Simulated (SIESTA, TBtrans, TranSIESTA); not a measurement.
# Transport through Nb chain with one bond drawn out by 2.0 Å, part 3 of 4

How does Nb chain with one bond drawn out by 2.0 Å carry current as the voltage rises? The current runs along the third cell vector; the first and last atoms are layers of the leads.

SIESTA 5.4.2, TranSIESTA 5.4.2 and TBtrans 5.4.2; PBEsol, numerical atomic orbitals (SZP), PseudoDojo norm-conserving files converted to PSML; Green functions with half-infinite leads (the session's first sound run).

So far, transmission at the Fermi level: step 4 (T(E) at 0 V, case first run) 0.846. Also open channels of the lead: step 4 6.00.

## (6) Transmission and current under bias, bias 0.2 V

This step: PBEsol, numerical atomic orbitals (SZP), PseudoDojo norm-conserving files converted to PSML; open system by non-equilibrium Green functions (TBtrans 5.4.2).

The transmission is formed anew from the Hamiltonian under bias, and the current is its integral weighted by the difference of the leads' Fermi functions.

Contents of TBT.fdf:

```
TS.Voltage 0.2 eV
%block TBT.k
  1 0 0 0.0
  0 1 0 0.0
  0 0 1 0.0
%endblock TBT.k
%block TBT.Contour.line
  from -2.0125 eV to 2.0125 eV
  delta 0.025 eV
  method mid-rule
%endblock TBT.Contour.line
TBT.T.Bulk true
TBT.DOS.Gf true
TBT.T.Eig 3
TBT.Elecs.Eta 0.0001 eV
TBT.DOS.A true
TBT.Current.Orb true
%include DEV.fdf
```

Command:

```console
OMP_NUM_THREADS=1 mpirun -n 4 tbtrans TBT.fdf > main.tbt0.2.out
```

Output:

```text
[set-up: chosen lines alone; mixer, timer, moment and ruler lines and repeats of a warning are left out throughout]
                           *  WELCOME TO TBtrans  *
reinit: Reading from file TBT.fdf
reinit: System Label: DEV
tbt: Number of transport k-points = 1
tbt: Electronic temperature (reference)             =  300.0000 K
tbt: Voltage                                        =    0.2000 Volts
tbt:           >> Electrodes <<
tbt: >> Left
tbt:   Chemical shift                               =    0.100000 eV
tbt:   Electronic temperature                       =  300.000000 K
tbt:   Electrode self-energy imaginary Eta          =  0.1000E-03 eV
tbt: >> Right
tbt:   Chemical shift                               =   -0.100000 eV
tbt:   Electronic temperature                       =  300.000000 K
tbt:   Electrode self-energy imaginary Eta          =  0.1000E-03 eV
ts:              >> TBtrans contour <<
 Left principal cell is perfect!
 Right principal cell is perfect!
Region (4): [A]-device
  [ 5 -- 8 ]
  [ 1 -- 4 ]
  [ 5 -- 7 ]
  [ 9 -- 12 ]
  [ 6 -- 8 ]
Region (3): [TRI] device region
tbt: [memory] sum of electrode and sparse: 528.750 kB
tbt: Estimated file size of DEV.TBT.nc: 1.338 MB
[...]
Currents (ensure entire Fermi function window):
Left -> Right, V [V] / I [A]: 0.200000     V / 0.652965E-05 A
Left -> Right, V [V] / P [W]: 0.200000     V / -.647950E-06 W
```

The job ended after 1.4 s (4 MPI ranks of Arm Neoverse V1, shared host; peak memory 0.19 GiB).

This step gave:

```yaml
transmission_at_the_fermi_level: 0.8437
current: 1.31e-5 A, both spins
```

One spin; bias 0.2 V. Table of transmission by energy, zero at the mean Fermi level:

```csv
energy (eV),transmission
-2.0000,0.0967
-1.7500,0.154
-1.5000,0.260
-1.2500,0.441
-1.0000,0.587
-0.7500,0.698
-0.5000,0.766
-0.2500,0.806
0.0000,0.844
0.2500,0.866
0.5000,0.891
0.7500,0.919
1.0000,0.946
1.2500,0.972
1.5000,0.992
1.6500,0.998
1.7500,0.993
2.0000,0.973
```

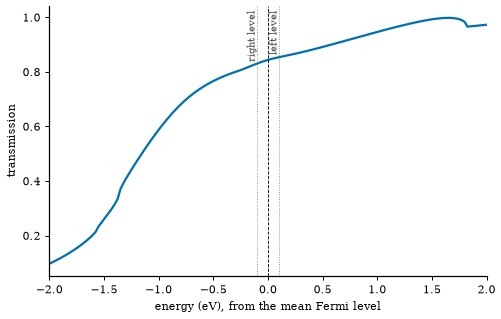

Transmission against energy.

The current is 13.1 μA for both spins, so I/V is 0.843 G0. TBtrans prints one spin, half of that. By hand: Landauer's sum over the window from -0.1 to 0.1 eV: T at five even points is 0.830, 0.837, 0.844, 0.849, 0.854, Simpson's rule gives a mean of 0.843, and I ≈ 77.48 µS × 0.843 × 0.2 V = 13.1 μA, with sharp Fermi edges.

## (7) Self-consistent junction under bias, bias 0.4 V

This step: PBEsol, numerical atomic orbitals (SZP), PseudoDojo norm-conserving files converted to PSML; open system by non-equilibrium Green functions (TranSIESTA 5.4.2).

The bias moves on to 0.4 V from the last converged density.

Contents of DEV.fdf:

```
SystemLabel DEV
NumberOfAtoms 12
NumberOfSpecies 1
%block ChemicalSpeciesLabel
  1 41 Nb
%endblock ChemicalSpeciesLabel
LatticeConstant 1.0 Ang
%block LatticeVectors
  9.000000 0.000000 0.000000
  0.000000 9.000000 0.000000
  0.000000 0.000000 30.200000
%endblock LatticeVectors
AtomicCoordinatesFormat Ang
%block AtomicCoordinatesAndAtomicSpecies
  4.500000 4.500000 1.175000 1
  4.500000 4.500000 3.525000 1
  4.500000 4.500000 5.875000 1
  4.500000 4.500000 8.225000 1
  4.500000 4.500000 10.575000 1
  4.500000 4.500000 12.925000 1
  4.500000 4.500000 17.275000 1
  4.500000 4.500000 19.625000 1
  4.500000 4.500000 21.975000 1
  4.500000 4.500000 24.325000 1
  4.500000 4.500000 26.675000 1
  4.500000 4.500000 29.025000 1
%endblock AtomicCoordinatesAndAtomicSpecies
XC.Functional GGA
XC.Authors PBEsol
PAO.BasisSize SZP
PAO.EnergyShift 0.01 Ry
PAO.SplitNorm 0.15
Mesh.Cutoff 300 Ry
ElectronicTemperature 300 K
Spin non-polarized
MaxSCFIterations 120
SCF.MustConverge true
SCF.DM.Tolerance 0.002
SCF.H.Tolerance 0.03 eV
TS.SCF.DM.Tolerance 0.0001
TS.SCF.H.Tolerance 3.675e-04 Ry
SCF.Mixer.Method Pulay
SCF.Mixer.Weight 0.1
SCF.Mixer.History 4
WriteMullikenPop 1
%block kgrid.MonkhorstPack
  1 0 0 0.0
  0 1 0 0.0
  0 0 5 0.0
%endblock kgrid.MonkhorstPack
%block TS.Elecs
  Left
  Right
%endblock TS.Elecs
%block TS.Elec.Left
  HS ELEC.TSHS
  DM-init bulk
  chemical-potential Left
  semi-inf-direction -A3
  electrode-position 1
  bulk true
  Eta 0.0001 eV
  Out-of-core true
  tbt.Out-of-core false
%endblock TS.Elec.Left
%block TS.Elec.Right
  HS ELEC.TSHS
  DM-init bulk
  chemical-potential Right
  semi-inf-direction +A3
  electrode-position end -1
  bulk true
  Eta 0.0001 eV
  Out-of-core true
  tbt.Out-of-core false
%endblock TS.Elec.Right
%block TS.ChemPots
  Left
  Right
%endblock TS.ChemPots
%block TS.ChemPot.Left
  mu V/2
  contour.eq
    begin
      C-Left
      T-Left
    end
%endblock TS.ChemPot.Left
%block TS.Contour.C-Left
  part circle
  from -80.0 eV + V/2 to -10 kT + V/2
  points 40
  method g-legendre
%endblock TS.Contour.C-Left
%block TS.Contour.T-Left
  part tail
  from prev to inf
  points 10
  method g-fermi
%endblock TS.Contour.T-Left
%block TS.ChemPot.Right
  mu -V/2
  contour.eq
    begin
      C-Right
      T-Right
    end
%endblock TS.ChemPot.Right
%block TS.Contour.C-Right
  part circle
  from -80.0 eV - V/2 to -10 kT - V/2
  points 40
  method g-legendre
%endblock TS.Contour.C-Right
%block TS.Contour.T-Right
  part tail
  from prev to inf
  points 10
  method g-fermi
%endblock TS.Contour.T-Right
TS.Elecs.Neglect.Principal true
TS.Contours.Eq.Pole 2.5 eV
%block TS.Contours.nEq
  neq
%endblock TS.Contours.nEq
%block TS.Contour.nEq.neq
  part line
  from -|V|/2 - 5 kT to |V|/2 + 5 kT
  delta 0.02 eV
  method mid-rule
%endblock TS.Contour.nEq.neq
SaveElectrostaticPotential true
DM.UseSaveDM true
SolutionMethod transiesta
TS.Voltage 0.4 eV
TS.SCF.dQ.Converge false
TS.Contours.nEq.Eta 0.005 eV
```

Command:

```console
OMP_NUM_THREADS=1 mpirun -n 4 siesta DEV.fdf > main.scf0.4.out
```

Output:

```text
[...]
initatomlists: Number of atoms, orbitals, and projectors:     12   156   216
siesta: k-grid: Number of k-points = 3
ts: Voltage                                         =    0.4000 Volts
Attempting to read DM, EDM from TSDE file... Succeeded...
InitMesh: MESH = 96 x 96 x 320 = 2949120
[...]
iscf     Eharris(eV)        E_KS(eV)     FreeEng(eV)     dDmax    Ef(eV) dHmax(eV)
[...]
ts-scf:   18   -25910.212836   -25910.206651   -25910.206651  0.000160 -3.674675  0.003899
ts-q:    51.105    51.131     0.905    51.131     0.879  0.196E-01
[...]
ts-q:    51.105    51.131     0.905    51.131     0.879  0.198E-01
ts-scf:   21   -25910.205427   -25910.204506   -25910.204506  0.000091 -3.674675  0.001625
[...]
SCF Convergence by DM+H criterion
max |DM_out - DM_in|         :     0.0000912477
max |H_out - H_in|      (eV) :     0.0016249009
     Q(TS) - Q(dev)          :     0.0198487410
SCF cycle converged after 21 iterations
Total charge                  [Q]  :    156.01985
Excess charge                [dQ]  :  1.98487E-02
siesta:         Total =  -20254.089278
siesta:         Fermi =      -3.674675
dhscf: Vacuum level (max, mean) =    0.131484   -0.092410 eV
Job completed
```

The job ended after 23 s (4 MPI ranks; peak memory 1.1 GiB).

The potential energy less that at 0 V, bias 0.4 V oscillates, so the rows of the table below give means over windows of 2.5 Å about each position, cut where the curve ends. Its maxima inside the range that stand out by 2 % of the span (Å: eV): 8.4: 0.212, 10.5: 0.207, 12.9: 0.228, 18.5: -0.139, 20.6: -0.184, 25.2: -0.191. Its minima: 5.1: 0.189, 9.5: 0.180, 11.7: 0.134, 17.2: -0.227, 19.7: -0.206, 21.9: -0.216.

Electrostatic, mean over the points within 1.5 Å of the atoms' projections. Potential energy less that at 0 V, bias 0.4 V against z; means over each step:

| z (Å) | potential energy less that at 0 V, bias 0.4 V (eV) |
| --- | --- |
| 0.0 | 0.198 |
| 2.5 | 0.193 |
| 5.0 | 0.190 |
| 7.5 | 0.201 |
| 10.0 | 0.191 |
| 12.5 | 0.182 |
| 15.0 | 0.00573 |
| 17.5 | -0.184 |
| 20.0 | -0.189 |
| 22.5 | -0.205 |
| 25.0 | -0.192 |
| 27.5 | -0.195 |
| 30.0 | -0.199 |

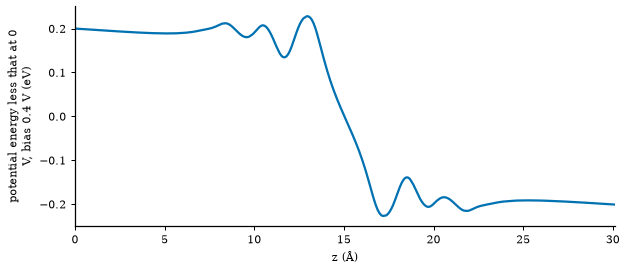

Potential energy less that at 0 V, bias 0.4 V, plotted against z.

The open region is not held to a fixed charge; it ends 0.020 electron over neutrality, which is small.

## (8) Transmission and current under bias, bias 0.4 V

This step: PBEsol, numerical atomic orbitals (SZP), PseudoDojo norm-conserving files converted to PSML; open system by non-equilibrium Green functions (TBtrans 5.4.2).

TBT.fdf, as its differences from that of step 6:

```diff
@@ -1,2 +1,2 @@
-TS.Voltage 0.2 eV
+TS.Voltage 0.4 eV
 %block TBT.k
```

Command:

```console
OMP_NUM_THREADS=1 mpirun -n 4 tbtrans TBT.fdf > main.tbt0.4.out
```

Output:

```text
[set-up: chosen lines alone; mixer, timer, moment and ruler lines and repeats of a warning are left out throughout]
                           *  WELCOME TO TBtrans  *
reinit: Reading from file TBT.fdf
reinit: System Label: DEV
tbt: Number of transport k-points = 1
tbt: Electronic temperature (reference)             =  300.0000 K
tbt: Voltage                                        =    0.4000 Volts
tbt:           >> Electrodes <<
tbt: >> Left
tbt:   Chemical shift                               =    0.200000 eV
tbt:   Electronic temperature                       =  300.000000 K
[...]
tbt:   Chemical shift                               =   -0.200000 eV
tbt:   Electronic temperature                       =  300.000000 K
tbt:   Electrode self-energy imaginary Eta          =  0.1000E-03 eV
ts:              >> TBtrans contour <<
 Left principal cell is perfect!
 Right principal cell is perfect!
Region (4): [A]-device
  [ 5 -- 8 ]
  [ 1 -- 4 ]
  [ 5 -- 7 ]
  [ 9 -- 12 ]
  [ 6 -- 8 ]
Region (3): [TRI] device region
tbt: [memory] sum of electrode and sparse: 528.750 kB
tbt: Estimated file size of DEV.TBT.nc: 1.338 MB
[...]
Currents (ensure entire Fermi function window):
Left -> Right, V [V] / I [A]: 0.400000     V / 0.130009E-04 A
Left -> Right, V [V] / P [W]: 0.400000     V / -.256908E-05 W
```

The job ended after 1.4 s (4 MPI ranks; peak memory 0.19 GiB).

One spin; bias 0.4 V. The transmission by energy, zero at the mean Fermi level:

```csv
energy (eV),transmission
-2.0000,0.0965
-1.7500,0.154
-1.5000,0.259
-1.2500,0.434
-1.0000,0.589
-0.7500,0.695
-0.5000,0.763
-0.2500,0.805
0.0000,0.840
0.2500,0.868
0.5000,0.893
0.7500,0.920
1.0000,0.947
1.2500,0.972
1.5000,0.990
1.5750,0.992
1.7500,0.962
2.0000,0.972
```

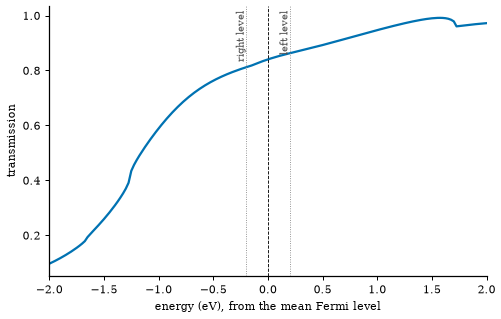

Transmission against energy.

The current is 26.0 μA for both spins, so I/V is 0.839 G0. TBtrans prints one spin, half of that. By hand: Landauer's sum over the window from -0.2 to 0.2 eV: T at five even points is 0.812, 0.826, 0.840, 0.852, 0.863, Simpson's rule gives a mean of 0.839, and I ≈ 77.48 µS × 0.839 × 0.4 V = 26.0 μA, with sharp Fermi edges.

## (9) Self-consistent junction under bias, bias 0.6 V

This step: PBEsol, numerical atomic orbitals (SZP), PseudoDojo norm-conserving files converted to PSML; open system by non-equilibrium Green functions (TranSIESTA 5.4.2).

The bias moves on to 0.6 V from the last converged density.

DEV.fdf, as its differences from that of step 7:

```diff
@@ -134,3 +134,3 @@
 SolutionMethod transiesta
-TS.Voltage 0.4 eV
+TS.Voltage 0.6 eV
 TS.SCF.dQ.Converge false
```

Command:

```console
OMP_NUM_THREADS=1 mpirun -n 4 siesta DEV.fdf > main.scf0.6.out
```

Output:

```text
[...]
initatomlists: Number of atoms, orbitals, and projectors:     12   156   216
siesta: k-grid: Number of k-points = 3
ts: Voltage                                         =    0.6000 Volts
Attempting to read DM, EDM from TSDE file... Succeeded...
InitMesh: MESH = 96 x 96 x 320 = 2949120
[...]
iscf     Eharris(eV)        E_KS(eV)     FreeEng(eV)     dDmax    Ef(eV) dHmax(eV)
[...]
ts-scf:   17   -25910.168878   -25910.178479   -25910.178479  0.000365 -3.674675  0.013428
ts-q:    51.106    51.131     0.911    51.131     0.872  0.190E-01
[...]
ts-q:    51.106    51.131     0.911    51.131     0.872  0.188E-01
ts-scf:   20   -25910.185703   -25910.181662   -25910.181662  0.000089 -3.674675  0.002163
[...]
SCF Convergence by DM+H criterion
max |DM_out - DM_in|         :     0.0000894374
max |H_out - H_in|      (eV) :     0.0021632909
     Q(TS) - Q(dev)          :     0.0188055740
SCF cycle converged after 20 iterations
Total charge                  [Q]  :    156.01881
Excess charge                [dQ]  :  1.88056E-02
siesta:         Total =  -20254.066435
siesta:         Fermi =      -3.674675
dhscf: Vacuum level (max, mean) =    0.230670   -0.094773 eV
Job completed
```

It took 22 s on 4 MPI ranks; peak memory 1.1 GiB.

The potential energy less that at 0 V, bias 0.6 V oscillates, so the rows of the table below give means over windows of 2.5 Å about each position, cut where the curve ends. Its maxima inside the range that stand out by 2 % of the span (Å: eV): 8.4: 0.317, 10.5: 0.313, 12.9: 0.344, 18.5: -0.210, 20.6: -0.278, 25.4: -0.288. Its minima: 5.2: 0.283, 9.5: 0.270, 11.7: 0.200, 17.2: -0.342, 19.7: -0.310, 21.9: -0.324.

Electrostatic, mean over the points within 1.5 Å of the atoms' projections. The potential energy less that at 0 V, bias 0.6 V by z; means over each step:

```
z (Å)  potential energy less that at 0 V, bias 0.6 V (eV)
  0.0                                               0.297
  2.5                                               0.290
  5.0                                               0.283
  7.5                                               0.300
 10.0                                               0.286
 12.5                                               0.274
 15.0                                             0.00478
 17.5                                              -0.277
 20.0                                              -0.285
 22.5                                              -0.309
 25.0                                              -0.289
 27.5                                              -0.292
 30.0                                              -0.299
```

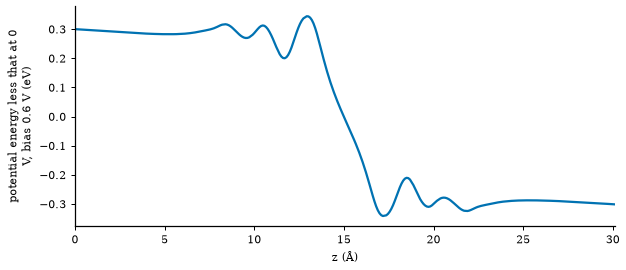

Potential energy less that at 0 V, bias 0.6 V, plotted against z.

The open region is not held to a fixed charge; it ends 0.019 electron over neutrality, which is small.

## (10) Transmission and current under bias, bias 0.6 V

This step: PBEsol, numerical atomic orbitals (SZP), PseudoDojo norm-conserving files converted to PSML; open system by non-equilibrium Green functions (TBtrans 5.4.2).

TBT.fdf, as its differences from that of step 8:

```diff
@@ -1,2 +1,2 @@
-TS.Voltage 0.4 eV
+TS.Voltage 0.6 eV
 %block TBT.k
```

Command:

```console
OMP_NUM_THREADS=1 mpirun -n 4 tbtrans TBT.fdf > main.tbt0.6.out
```

Output:

```text
[set-up: chosen lines alone; mixer, timer, moment and ruler lines and repeats of a warning are left out throughout]
                           *  WELCOME TO TBtrans  *
reinit: Reading from file TBT.fdf
reinit: System Label: DEV
tbt: Number of transport k-points = 1
tbt: Electronic temperature (reference)             =  300.0000 K
tbt: Voltage                                        =    0.6000 Volts
tbt:           >> Electrodes <<
tbt: >> Left
tbt:   Chemical shift                               =    0.300000 eV
tbt:   Electronic temperature                       =  300.000000 K
[...]
tbt:   Chemical shift                               =   -0.300000 eV
tbt:   Electronic temperature                       =  300.000000 K
tbt:   Electrode self-energy imaginary Eta          =  0.1000E-03 eV
ts:              >> TBtrans contour <<
 Left principal cell is perfect!
 Right principal cell is perfect!
Region (4): [A]-device
  [ 5 -- 8 ]
  [ 1 -- 4 ]
  [ 5 -- 7 ]
  [ 9 -- 12 ]
  [ 6 -- 8 ]
Region (3): [TRI] device region
tbt: [memory] sum of electrode and sparse: 528.750 kB
tbt: Estimated file size of DEV.TBT.nc: 1.338 MB
[...]
Currents (ensure entire Fermi function window):
Left -> Right, V [V] / I [A]: 0.600000     V / 0.194583E-04 A
Left -> Right, V [V] / P [W]: 0.600000     V / -.573826E-05 W
```

Elapsed: 1.4 s, on 4 MPI ranks; peak memory 0.2 GiB.

One spin; bias 0.6 V. Table of transmission by energy, zero at the mean Fermi level:

```csv
energy (eV),transmission
-2.0000,0.0961
-1.7500,0.161
-1.5000,0.258
-1.2500,0.391
-1.0000,0.593
-0.7500,0.691
-0.5000,0.758
-0.2500,0.803
0.0000,0.838
0.2500,0.869
0.5000,0.895
0.7500,0.922
1.0000,0.948
1.2500,0.972
1.5000,0.984
1.7500,0.962
2.0000,0.972
```

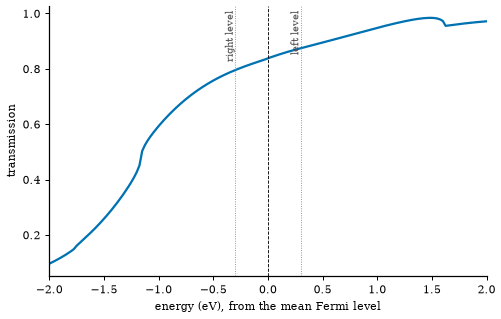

Transmission, plotted against energy.

The current is 38.9 μA for both spins, so I/V is 0.837 G0. TBtrans prints one spin, half of that.

## (11) Transmission and current under bias, bias 0.8 V

The self-consistent run for this step, of the same form as before, is left out; it ended after 28 cycles with 0.017 electron out of balance.

TBT.fdf, as its differences from that of step 10:

```diff
@@ -1,2 +1,2 @@
-TS.Voltage 0.6 eV
+TS.Voltage 0.8 eV
 %block TBT.k
```

Command:

```console
OMP_NUM_THREADS=1 mpirun -n 4 tbtrans TBT.fdf > main.tbt0.8.out
```

Output:

```text
[set-up: chosen lines alone; mixer, timer, moment and ruler lines and repeats of a warning are left out throughout]
                           *  WELCOME TO TBtrans  *
reinit: Reading from file TBT.fdf
reinit: System Label: DEV
tbt: Number of transport k-points = 1
tbt: Electronic temperature (reference)             =  300.0000 K
tbt: Voltage                                        =    0.8000 Volts
tbt:           >> Electrodes <<
tbt: >> Left
tbt:   Chemical shift                               =    0.400000 eV
tbt:   Electronic temperature                       =  300.000000 K
[...]
tbt:   Chemical shift                               =   -0.400000 eV
tbt:   Electronic temperature                       =  300.000000 K
tbt:   Electrode self-energy imaginary Eta          =  0.1000E-03 eV
ts:              >> TBtrans contour <<
 Left principal cell is perfect!
 Right principal cell is perfect!
Region (4): [A]-device
  [ 5 -- 8 ]
  [ 1 -- 4 ]
  [ 5 -- 7 ]
  [ 9 -- 12 ]
  [ 6 -- 8 ]
Region (3): [TRI] device region
tbt: [memory] sum of electrode and sparse: 528.750 kB
tbt: Estimated file size of DEV.TBT.nc: 1.338 MB
[...]
Currents (ensure entire Fermi function window):
Left -> Right, V [V] / I [A]: 0.800000     V / 0.259055E-04 A
Left -> Right, V [V] / P [W]: 0.800000     V / -.101182E-04 W
```

It took 1.4 s on 4 MPI ranks; peak memory 0.2 GiB.

One spin; bias 0.8 V. The transmission by energy, zero at the mean Fermi level:

```csv
energy (eV),transmission
-2.0000,0.0955
-1.7500,0.164
-1.5000,0.258
-1.2500,0.383
-1.0000,0.602
-0.7500,0.687
-0.5000,0.752
-0.2500,0.801
0.0000,0.838
0.2500,0.871
0.5000,0.898
0.7500,0.924
1.0000,0.950
1.2500,0.971
1.4000,0.977
1.5000,0.967
1.7500,0.962
2.0000,0.971
```

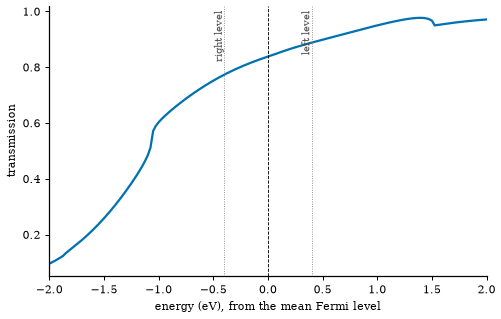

Transmission, plotted against energy.

The current is 51.8 μA for both spins, so I/V is 0.836 G0. TBtrans prints one spin, half of that. By hand: Landauer's sum over the window from -0.4 to 0.4 eV: T at five even points is 0.773, 0.809, 0.838, 0.865, 0.888, Simpson's rule gives a mean of 0.836, and I ≈ 77.48 µS × 0.836 × 0.8 V = 51.8 μA, with sharp Fermi edges.

[end of part 3 of 4]

[Logs are printed without paths, hosts, clocks, repeated set-up lines and the standing remarks that a program may print on its own settings, such as how far it seeks lower states.]

[Hosts, paths, dates, database ids (printed as entryN), source tags and the programs' standing remarks are cut or masked in the printed files.]

[The hand estimate by Mott's formula is printed only where it lies within 25 % of the full integral.]
